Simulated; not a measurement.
## Nudged elastic band of WH₆

WH₆, computed with RKS BLYP/def2-SVP.

It belongs to a series of runs on one base structure; here: band between the two ends. Figures and captions count atoms from 1; the log counts them from 0 in places.

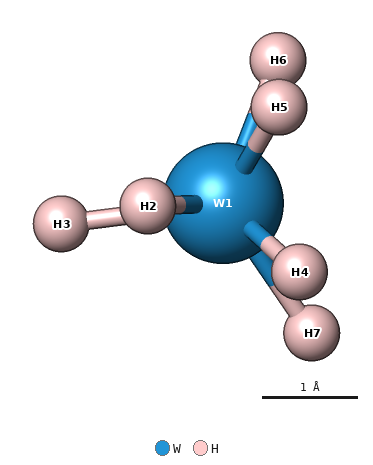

*The input geometry (ball-and-stick view, seen at a tilt; atoms are numbered from 1 in the order of the input). Sticks mark near contacts.*

Bond lengths as drawn: H–W 1.68 to 1.72 Å.

## Input file
```yaml
crystal:
  periodic: [false, false, false]
  atoms:
    - { symbol: W, position_ang: [0.357169, -0.236605, -0.09077] }
    - { symbol: H, position_ang: [0.33155, 0.676639, 1.321932] }
    - { symbol: H, position_ang: [1.843452, -0.309248, 0.777815] }
    - { symbol: H, position_ang: [-0.503476, 1.208504, -0.122244] }
    - { symbol: H, position_ang: [-1.089898, -0.180587, 0.76526] }
    - { symbol: H, position_ang: [-0.504558, -1.727917, -0.142214] }
    - { symbol: H, position_ang: [0.465462, 0.569214, -1.610076] }
basis:
  gaussian: { orbitals: def2-SVP }
hamiltonian:
  xc: blyp
neb:
  order_check: false
  images: 9
  f_tol: 0.03
  max_iterations: 29
  final_atoms:
    - { symbol: W, position_ang: [-0.96290365, -0.09955653, -0.94445081] }
    - { symbol: H, position_ang: [2.58879779, 0.26761192, 3.08404265] }
    - { symbol: H, position_ang: [3.12728829, 0.230341, 2.53974966] }
    - { symbol: H, position_ang: [-0.38969451, 1.38986021, -0.30713338] }
    - { symbol: H, position_ang: [-2.62158347, -0.37906779, -0.59176636] }
    - { symbol: H, position_ang: [-0.18345358, -1.46558857, -0.25197807] }
    - { symbol: H, position_ang: [-0.65874985, 0.05639976, -2.62876068] }
  initial_path:
    images:
      - { positions_ang: [[0.357169, -0.236605, -0.09077], [0.33155, 0.676639, 1.321932], [1.843452, -0.309248, 0.777815], [-0.503476, 1.208504, -0.122244], [-1.089898, -0.180587, 0.76526], [-0.504558, -1.727917, -0.142214], [0.465462, 0.569214, -1.610076]] }
      - { positions_ang: [[0.28510904, -0.18989113, -0.07196673], [0.46348862, 0.54203148, 1.38667987], [1.81196382, -0.23695819, 0.80512443], [-0.41897748, 1.30974947, -0.08910737], [-1.21607812, -0.16084498, 0.6213461], [-0.38870204, -1.72649414, -0.12116049], [0.36289716, 0.4624075, -1.63121281]] }
      - { positions_ang: [[0.21304908, -0.14317727, -0.05316346], [0.59542724, 0.40742396, 1.45142774], [1.78047564, -0.16466838, 0.83243386], [-0.33447897, 1.41099494, -0.05597073], [-1.34225823, -0.14110296, 0.47743219], [-0.27284608, -1.72507127, -0.10010698], [0.26033232, 0.35560099, -1.65234962]] }
      - { positions_ang: [[0.14098911, -0.0964634, -0.03436019], [0.72736587, 0.27281644, 1.51617562], [1.74898745, -0.09237857, 0.85974329], [-0.24998045, 1.5122404, -0.0228341], [-1.46843835, -0.12136094, 0.33351829], [-0.15699012, -1.72364841, -0.07905348], [0.15776748, 0.24879449, -1.67348643]] }
      - { positions_ang: [[0.06892915, -0.04974954, -0.01555692], [0.85930449, 0.13820891, 1.58092349], [1.71749927, -0.02008877, 0.88705272], [-0.16548194, 1.61348587, 0.01030253], [-1.59461846, -0.10161893, 0.18960439], [-0.04113416, -1.72222555, -0.05799997], [0.05520264, 0.14198799, -1.69462325]] }
      - { positions_ang: [[-0.00313081, -0.00303567, 0.00324635], [0.99124311, 0.00360139, 1.64567136], [1.68601109, 0.05220104, 0.91436215], [-0.08098342, 1.71473134, 0.04343917], [-1.72079858, -0.08187691, 0.04569049], [0.0747218, -1.72080268, -0.03694646], [-0.0473622, 0.03518149, -1.71576006]] }
      - { positions_ang: [[-0.19508538, -0.02233984, -0.18629308], [1.31075405, 0.0564035, 1.93334562], [1.97426653, 0.08782903, 1.23943965], [-0.14272564, 1.64975712, -0.02667534], [-1.90095556, -0.14131508, -0.08180088], [0.02308673, -1.66975986, -0.07995278], [-0.16963973, 0.03942514, -1.89836018]] }
      - { positions_ang: [[-0.38703995, -0.04164401, -0.37583251], [1.63026498, 0.1092056, 2.22101988], [2.26252197, 0.12345702, 1.56451715], [-0.20446786, 1.58478289, -0.09678985], [-2.08111253, -0.20075326, -0.20929225], [-0.02854835, -1.61871704, -0.12295911], [-0.29191726, 0.04366879, -2.0809603]] }
      - { positions_ang: [[-0.57899452, -0.06094819, -0.56537195], [1.94977592, 0.16200771, 2.50869413], [2.55077741, 0.15908502, 1.88959466], [-0.26621008, 1.51980866, -0.16690436], [-2.26126951, -0.26019144, -0.33678362], [-0.08018343, -1.56767422, -0.16596543], [-0.41419479, 0.04791245, -2.26356043]] }
      - { positions_ang: [[-0.77094909, -0.08025236, -0.75491138], [2.26928685, 0.21480982, 2.79636839], [2.83903285, 0.19471301, 2.21467216], [-0.3279523, 1.45483444, -0.23701887], [-2.44142649, -0.31962962, -0.46427499], [-0.1318185, -1.51663139, -0.20897175], [-0.53647232, 0.0521561, -2.44616055]] }
      - { positions_ang: [[-0.96290365, -0.09955653, -0.94445081], [2.58879779, 0.26761192, 3.08404265], [3.12728829, 0.230341, 2.53974966], [-0.38969451, 1.38986021, -0.30713338], [-2.62158347, -0.37906779, -0.59176636], [-0.18345358, -1.46558857, -0.25197807], [-0.65874985, 0.05639976, -2.62876068]] }
```

Run as:
```bash
dft run input.yaml --threads 1 --pin off --max-ram 2048MiB --backend cpu --events-out ev --progress --plain --runs-dir out
```

## The program's output
```
Engine: dft, aarch64-unknown-linux-gnu
Functional definition: BLYP
  parameter beta = 0.0042
  parameter a = 0.04918
  parameter b = 0.132
  parameter c = 0.2533
  parameter d = 0.349
  exchange = b88_x(beta = beta)
  correlation = lyp_c(a = a, b = b, c = c, d = d)
655 factors; their error is unknown
mean field evaluation 1: about -1917.3150 eV, gradient 2.4e1 eV
mean field evaluation 2: about -1916.0750 eV, gradient 3.4e1 eV
mean field evaluation 4: about -1919.1880 eV, gradient 4.9e0 eV
mean field evaluation 8: about -1919.2201 eV, gradient 1.2e-1 eV
mean field -1919.22015023 eV, -70.5300396268 hartree, gradient 1.7e-5 eV, S^2 0.000000; 0 other end points of the search recorded, 0 dependent functions left out
the calculation of the forces begins
reference -1919.22049470 eV, -70.5300522857 hartree; 10, 10 occupied and 52, 52 virtual orbitals, 655 factors
655 factors; their error is unknown
mean field evaluation 16: about -1915.6072 eV, gradient 1.8e1 eV
mean field evaluation 32: about -1917.1233 eV, gradient 1.6e-5 eV
mean field evaluation 64: about -1917.0604 eV, gradient 3.1e-3 eV
mean field -1917.12330343 eV, -70.4529819283 hartree, gradient 1.6e-5 eV, S^2 0.000000; 6 other end points of the search recorded, 0 dependent functions left out
[... from here on the field's lines of each further geometry are left out, up to the last ...]
NEB iter   1: max|band force component| = 5.163e0 eV/Å  barrier→ = 5.0125 eV  barrier← = 2.9156 eV  Δτ_max = 0.2000 Å  (1886 SCF iters)
NEB iter   2: max|band force component| = 4.894e0 eV/Å  barrier→ = 3.5918 eV  barrier← = 1.4950 eV  Δτ_max = 0.1019 Å  (750 SCF iters)
NEB iter   3: max|band force component| = 1.391e0 eV/Å  barrier→ = 3.0732 eV  barrier← = 0.9763 eV  Δτ_max = 0.2000 Å  (753 SCF iters)
NEB iter   4: max|band force component| = 2.680e0 eV/Å  barrier→ = 2.5080 eV  barrier← = 0.4112 eV  Δτ_max = 0.1047 Å  (659 SCF iters)
NEB iter   5: max|band force component| = 1.179e0 eV/Å  barrier→ = 2.2338 eV  barrier← = 0.1369 eV  Δτ_max = 0.2000 Å  (600 SCF iters)
NEB iter   6: max|band force component| = 4.244e0 eV/Å  barrier→ = 2.2306 eV  barrier← = 0.1337 eV  Δτ_max = 0.2000 Å  (601 SCF iters)
NEB iter   7: max|band force component| = 1.692e0 eV/Å  barrier→ = 2.2076 eV  barrier← = 0.1108 eV  Δτ_max = 0.2000 Å  (582 SCF iters)
NEB iter   8: max|band force component| = 1.100e0 eV/Å  barrier→ = 2.1507 eV  barrier← = 0.0539 eV  Δτ_max = 0.1878 Å  (628 SCF iters)
NEB iter   9: max|band force component| = 6.557e-1 eV/Å  barrier→ = 2.1323 eV  barrier← = 0.0355 eV  Δτ_max = 0.1907 Å  (693 SCF iters)
NEB iter  10: max|band force component| = 2.336e-1 eV/Å  barrier→ = 2.1247 eV  barrier← = 0.0278 eV  CI = image 6  Δτ_max = 0.1378 Å  (664 SCF iters)
NEB iter  11: max|band force component| = 2.917e-1 eV/Å  barrier→ = 2.1226 eV  barrier← = 0.0257 eV  CI = image 6  Δτ_max = 0.0704 Å  (575 SCF iters)
NEB iter  12: max|band force component| = 1.587e-1 eV/Å  barrier→ = 2.1226 eV  barrier← = 0.0257 eV  CI = image 6  Δτ_max = 0.0703 Å  (621 SCF iters)
NEB iter  13: max|band force component| = 1.523e-1 eV/Å  barrier→ = 2.1224 eV  barrier← = 0.0255 eV  CI = image 6  Δτ_max = 0.0696 Å  (585 SCF iters)
NEB iter  14: max|band force component| = 4.599e-2 eV/Å  barrier→ = 2.1224 eV  barrier← = 0.0255 eV  CI = image 6  Δτ_max = 0.1381 Å  (598 SCF iters)
the calculation of the forces begins
reference -1917.12201073 eV, -70.4529344225 hartree; 10, 10 occupied and 52, 52 virtual orbitals, 655 factors
655 factors; their error is unknown
mean field evaluation 2816: about -1916.9939 eV, gradient 1.2e-2 eV
mean field evaluation 2848: about -1916.9947 eV, gradient 5.2e-1 eV
mean field -1917.09786928 eV, -70.4520472405 hartree, gradient 2.4e-5 eV, S^2 0.000000; 7 other end points of the search recorded, 0 dependent functions left out
the calculation of the forces begins
reference -1917.09823133 eV, -70.4520605454 hartree; 10, 10 occupied and 52, 52 virtual orbitals, 655 factors
NEB iter  15: max|band force component| = 1.694e-2 eV/Å  barrier→ = 2.1223 eV  barrier← = 0.0254 eV  CI = image 6  Δτ_max = 0.0000 Å  (1622 SCF iters)
```

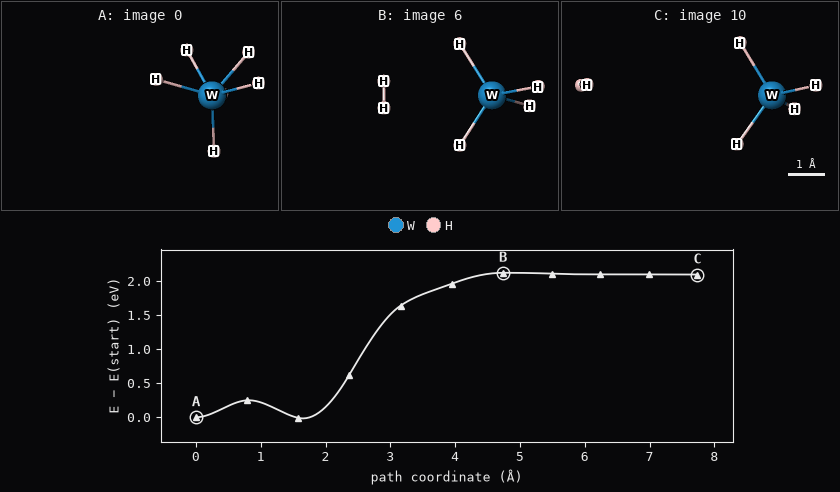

*Images of the last band (counted from 0; ball-and-stick, seen at a tilt) above the energy along the path; the line is a cubic interpolation that uses the forces.*

The highest image is number 6, 2.122 eV above the start and 0.025 eV above the end (the climbing image); the end lies 2.097 eV above the start. The path is 7.74 Å long. The band converged in 15 iterations.

```
Total energy: -1917.09823133 eV, -70.4520605454 hartree
Atom 0 at    -0.424254    -0.020727    -0.428420 Å, force     0.003144     0.000076     0.000952 eV/Å
Atom 1 at     1.670544     0.443346     1.739452 Å, force    -0.004340     0.000169     0.003074 eV/Å
Atom 2 at     1.741641    -0.321498     1.690561 Å, force    -0.001694    -0.000342     0.001277 eV/Å
Atom 3 at     0.104226     1.458999     0.258381 Å, force     0.002713    -0.001209    -0.005088 eV/Å
Atom 4 at    -2.126956    -0.213552    -0.285192 Å, force     0.001080     0.000625     0.003923 eV/Å
Atom 5 at     0.413888    -1.431831     0.067600 Å, force     0.002679     0.000301    -0.004007 eV/Å
Atom 6 at    -0.479389     0.085263    -2.142679 Å, force    -0.003581     0.000380    -0.000131 eV/Å
Dipole moment:     0.127121     0.005348     0.128155 e Å
this run last wrote the band of iteration 15 to [file]
```

## The last band as extended XYZ (Å, eV, eV/Å)
```
7
Properties=species:S:1:pos:R:3:forces:R:3 image=0 energy=-1919.22015
W     0.3572   -0.2366   -0.0908   -0.0055   0.0062   0.0067
H     0.3316    0.6766    1.3219   -0.0052   0.0013  -0.0023
H     1.8435   -0.3092    0.7778    0.0089  -0.0037  -0.0001
H    -0.5035    1.2085   -0.1222   -0.0003   0.0001   0.0027
H    -1.0899   -0.1806    0.7653    0.0002   0.0025   0.0013
H    -0.5046   -1.7279   -0.1422   -0.0006  -0.0072  -0.0020
H     0.4655    0.5692   -1.6101    0.0025   0.0008  -0.0064
7
Properties=species:S:1:pos:R:3:forces:R:3 image=1 energy=-1918.97105
W     0.2826   -0.0995   -0.1234    0.0055  -0.0100   0.0009
H     0.6504    0.8595    1.2287   -0.0209  -0.0123   0.0094
H     1.6650   -0.5549    0.7822    0.0142   0.0140   0.0004
H    -0.6516    1.2708    0.2129    0.0110  -0.0003  -0.0248
H    -1.2887   -0.2818    0.4939    0.0113   0.0080   0.0201
H    -0.2923   -1.7062    0.0402   -0.0147  -0.0043  -0.0111
H     0.5344    0.5120   -1.7348   -0.0064   0.0049   0.0051
7
Properties=species:S:1:pos:R:3:forces:R:3 image=2 energy=-1919.22951
W     0.1932    0.0396   -0.1195   -0.0324   0.0188  -0.0151
H     1.0146    1.0037    1.0096    0.0526  -0.0653   0.0083
H     1.4153   -0.7710    0.7408   -0.0660   0.0476   0.0608
H    -0.7353    1.2727    0.5822    0.0694   0.0284   0.0914
H    -1.4216   -0.3223    0.2416   -0.0676  -0.0124  -0.1538
H    -0.1850   -1.5815    0.2232    0.1276   0.0128   0.0479
H     0.6184    0.3588   -1.7781   -0.0837  -0.0300  -0.0395
7
Properties=species:S:1:pos:R:3:forces:R:3 image=3 energy=-1918.59371
W     0.1193    0.0265   -0.1649    0.4148   0.0324   0.1689
H     1.1266    0.7262    1.0456   -0.0053   0.5501  -0.4027
H     1.2977   -0.6020    0.9231    0.1335  -0.4521  -0.4959
H    -0.3562    1.4320    0.6540   -0.7282  -0.1392   0.0933
H    -1.5965   -0.2114   -0.0413    0.4122   0.0252   0.3974
H     0.0301   -1.5724    0.3883   -0.7377  -0.0719   0.1024
H     0.2787    0.2011   -1.9051    0.5107   0.0556   0.1366
7
Properties=species:S:1:pos:R:3:forces:R:3 image=4 energy=-1917.58065
W    -0.0923    0.0050   -0.2322    0.1487   0.0052   0.0022
H     1.1900    0.4756    1.1713   -0.0845   0.0444  -0.2988
H     1.2734   -0.3905    1.1139   -0.0683  -0.0162  -0.3180
H     0.0432    1.5135    0.5708   -0.1905  -0.0228   0.2587
H    -1.8073   -0.1834   -0.1304    0.1657   0.0103   0.1077
H     0.3465   -1.5376    0.3732   -0.1948  -0.0475   0.2628
H    -0.0540    0.1174   -1.9669    0.2236   0.0267  -0.0146
7
Properties=species:S:1:pos:R:3:forces:R:3 image=5 energy=-1917.25977
W    -0.2740   -0.0070   -0.2063    0.0934  -0.0111   0.1626
H     1.3405    0.4063    1.4438   -0.2332   0.0038  -0.1835
H     1.4019   -0.3866    1.3887   -0.2328  -0.0106  -0.1899
H     0.2859    1.5379    0.2793    0.1063   0.0471  -0.0050
H    -2.0000   -0.1527   -0.1436    0.0903   0.0000   0.0854
H     0.5357   -1.4926    0.0637    0.1074  -0.0297  -0.0087
H    -0.3904    0.0948   -1.9259    0.0687   0.0006   0.1391
7
Properties=species:S:1:pos:R:3:forces:R:3 image=6 energy=-1917.09787
W    -0.4243   -0.0207   -0.4284    0.0031   0.0001   0.0010
H     1.6705    0.4433    1.7395   -0.0043   0.0002   0.0031
H     1.7416   -0.3215    1.6906   -0.0017  -0.0003   0.0013
H     0.1042    1.4590    0.2584    0.0027  -0.0012  -0.0051
H    -2.1270   -0.2136   -0.2852    0.0011   0.0006   0.0039
H     0.4139   -1.4318    0.0676    0.0027   0.0003  -0.0040
H    -0.4794    0.0853   -2.1427   -0.0036   0.0004  -0.0001
7
Properties=species:S:1:pos:R:3:forces:R:3 image=7 energy=-1917.11085
W    -0.5855   -0.0484   -0.6038   -0.0236  -0.0009  -0.0154
H     2.0376    0.4572    2.1298    0.0230   0.0131   0.0359
H     1.8377   -0.2295    1.8544   -0.0015  -0.0112  -0.0061
H     0.0069    1.4419    0.0196   -0.0045  -0.0113  -0.0203
H    -2.2211   -0.3470   -0.1743    0.0041  -0.0056   0.0163
H     0.2477   -1.4400   -0.0261   -0.0087   0.0091  -0.0068
H    -0.4236    0.1659   -2.2999    0.0111   0.0067  -0.0036
7
Properties=species:S:1:pos:R:3:forces:R:3 image=8 energy=-1917.12110
W    -0.7249   -0.0665   -0.7317   -0.0018   0.0021  -0.0031
H     2.2928    0.4884    2.4795    0.0080  -0.0069   0.0039
H     2.2291   -0.1732    2.0975   -0.0053   0.0073   0.0021
H    -0.1283    1.4138   -0.0947   -0.0072   0.0052  -0.0015
H    -2.3662   -0.3650   -0.3177    0.0039   0.0029   0.0043
H     0.1044   -1.4375   -0.1089    0.0001  -0.0052  -0.0075
H    -0.5073    0.1400   -2.4243    0.0022  -0.0055   0.0018
7
Properties=species:S:1:pos:R:3:forces:R:3 image=9 energy=-1917.12162
W    -0.8453   -0.0857   -0.8296   -0.0003   0.0066  -0.0049
H     2.3917    0.4236    2.7974    0.0124  -0.0087  -0.0107
H     2.7377   -0.0116    2.2691   -0.0094   0.0090   0.0149
H    -0.2718    1.4010   -0.1845    0.0036  -0.0053   0.0014
H    -2.5014   -0.3635   -0.4659   -0.0044  -0.0056   0.0015
H    -0.0511   -1.4615   -0.1725   -0.0010   0.0039   0.0023
H    -0.5601    0.0976   -2.5143   -0.0009   0.0001  -0.0044
7
Properties=species:S:1:pos:R:3:forces:R:3 image=10 energy=-1917.12330
W    -0.9629   -0.0996   -0.9445   -0.0017  -0.0001  -0.0016
H     2.5888    0.2676    3.0840    0.0029   0.0002  -0.0010
H     3.1273    0.2303    2.5398   -0.0010  -0.0001   0.0029
H    -0.3897    1.3899   -0.3071    0.0004   0.0043   0.0050
H    -2.6216   -0.3791   -0.5918   -0.0049   0.0024  -0.0014
H    -0.1835   -1.4656   -0.2520    0.0054  -0.0037   0.0007
H    -0.6587    0.0564   -2.6288   -0.0011  -0.0030  -0.0046
```

## Results in brief

- outcome: converged
- highest image above the start: 2.122 eV
- highest image above the end: 0.025 eV
- hardware: 1 thread of Arm Neoverse V2, 24 GiB of memory available, shared host
- wall time: 7.1 min
- peak memory: 0.12 GiB

Whether the highest image is a saddle point, and of what order, was not checked.
